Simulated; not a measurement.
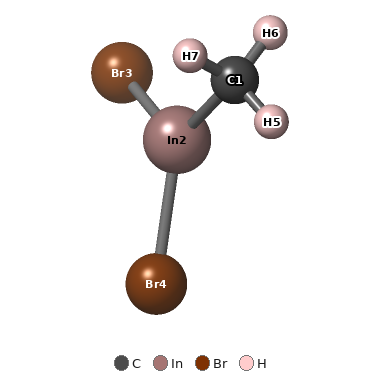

The system is CH₃Br₂In (SMILES [CH3][In]([Br])[Br]) with the probe H2O; the picture shows it without the atoms that are moved over the map. 
- The probe is moved over a plane parallel to the molecule's main plane, 2.74 Å above it.
- The first coordinate is: x of the probe's H atom; the second: y of the probe's H atom.
- Nothing is relaxed (molecule and probe rigid, the probe upright with H nearest the plane).
- Grid: 11 × 13 points.
- Points are written as (first, second).
- Energies are in kJ/mol, from the lowest grid point.
- Method: RKS PBE-D4/def2-SVPD.

Range: x of the probe's H atom from −3.35 to 3.35 Å; y of the probe's H atom from −4.02 to 4.02 Å.

Question: Predict the map.

Answer: The lowest grid point is at (2.01 Å, 1.34 Å). There is a further well near (−2.01 Å, 1.34 Å) (2.8 kJ/mol above the lowest at that grid point). The highest grid point, (0.00 Å, −0.67 Å), lies 19.0 kJ/mol above the lowest. On the interpolated surface the easiest way out of the lowest well to the well at about (−1.84 Å, 1.64 Å) passes a barrier of about 4.5 kJ/mol. Fitted over the points near the minimum, the curvatures are about 0.039 and 0.1 eV/Å² along the soft and the stiff direction.

| y of the probe's H atom ↓, x of the probe's H atom → | −3.35 | −2.68 | −2.01 | −1.34 | −0.67 | 0.00 | 0.67 | 1.34 | 2.01 | 2.68 | 3.35 |
| --- | --- | --- | --- | --- | --- | --- | --- | --- | --- | --- | --- |
| 4.02 | 11.3 | 10.7 | 10.2 | 9.9 | 9.8 | 9.8 | 9.8 | 9.9 | 10.3 | 11.2 | 12.1 |
| 3.35 | 9.8 | 8.8 | 8.0 | 7.6 | 7.5 | 7.4 | 7.2 | 7.2 | 7.7 | 9.0 | 10.5 |
| 2.68 | 8.1 | 6.5 | 5.3 | 4.9 | 5.1 | 5.2 | 4.6 | 4.0 | 4.4 | 6.2 | 8.5 |
| 2.01 | 6.6 | 4.5 | 3.2 | 3.1 | 4.1 | 4.6 | 3.4 | 1.7 | 1.4 | 3.2 | 6.2 |
| 1.34 | 5.7 | 3.7 | 2.8 | 3.7 | 6.0 | 7.2 | 5.3 | 1.8 | 0.0 | 1.1 | 4.4 |
| 0.67 | 6.2 | 4.7 | 5.0 | 7.5 | 11.3 | 13.2 | 10.4 | 5.1 | 1.4 | 1.3 | 4.1 |
| 0.00 | 8.4 | 7.7 | 9.0 | 12.5 | 16.8 | 18.7 | 15.5 | 9.5 | 4.9 | 3.8 | 5.7 |
| −0.67 | 11.2 | 11.2 | 12.6 | 15.2 | 18.1 | 19.0 | 16.4 | 11.8 | 8.1 | 7.0 | 8.1 |
| −1.34 | 13.6 | 13.8 | 14.3 | 15.3 | 16.4 | 16.5 | 14.6 | 11.7 | 9.7 | 9.4 | 10.2 |
| −2.01 | 15.2 | 15.1 | 14.8 | 14.8 | 15.5 | 16.1 | 14.5 | 11.7 | 10.6 | 10.9 | 11.7 |
| −2.68 | 16.0 | 15.7 | 15.1 | 14.8 | 15.6 | 17.0 | 15.4 | 12.3 | 11.4 | 11.9 | 12.7 |
| −3.35 | 16.3 | 16.0 | 15.3 | 14.7 | 14.9 | 15.6 | 14.6 | 12.8 | 12.2 | 12.7 | 13.3 |
| −4.02 | 16.3 | 16.0 | 15.4 | 14.6 | 14.0 | 13.6 | 13.0 | 12.7 | 12.8 | 13.3 | 13.8 |

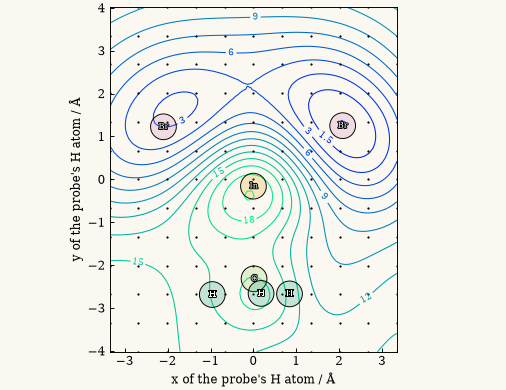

In the figure: contour lines labelled in kJ/mol, dots at the grid points, labelled circles for the molecule's atoms, projected on the plane. Between grid points the surface is interpolated.

The whole map (143 points run) took 54 min on 1 thread of Arm Neoverse N1 (shared host).
